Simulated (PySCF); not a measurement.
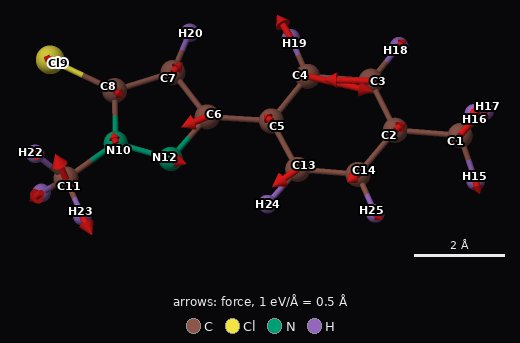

Starting geometry of C11H11ClN2 with the computed forces as red arrows. The picture is a ball-and-stick view, seen at a tilt.

The start comes from GFN2-xTB. Its atoms were then displaced at random by about 0.01 Å.

Theory: PBE0-D3(BJ)/def2-SVP geometry optimisation, gas phase (PySCF 2.14.0, density-fitted response routines). 

Question: Is this structure relaxed? If not, where do the atoms go?

Answer: It isn't relaxed: the largest force vector, on a C atom, is 3.12 eV/Å. The final displacements have little in common with the starting forces (cosine between the two patterns 0.21). The atom that moves furthest after the best rigid fit is an H atom (0.21 Å). By element the largest moves are H 0.21 Å, C 0.05 Å, Cl 0.05 Å, N 0.02 Å. Some distances before and after: C–C 1.435 → 1.390 Å, C–H 1.056 → 1.092 Å, C–H 1.073 → 1.100 Å, C–C 1.475 → 1.501 Å. Bond angles that change, for instance: C–C–H 123.1° → 119.9°, C–C–H 126.7° → 129.6°, H–C–H 107.1° → 109.7°. The energy falls by 5.23 kcal/mol in 6 geometry steps. Cost: 6.2 min on 1 thread of Arm Neoverse V1, on a shared host.
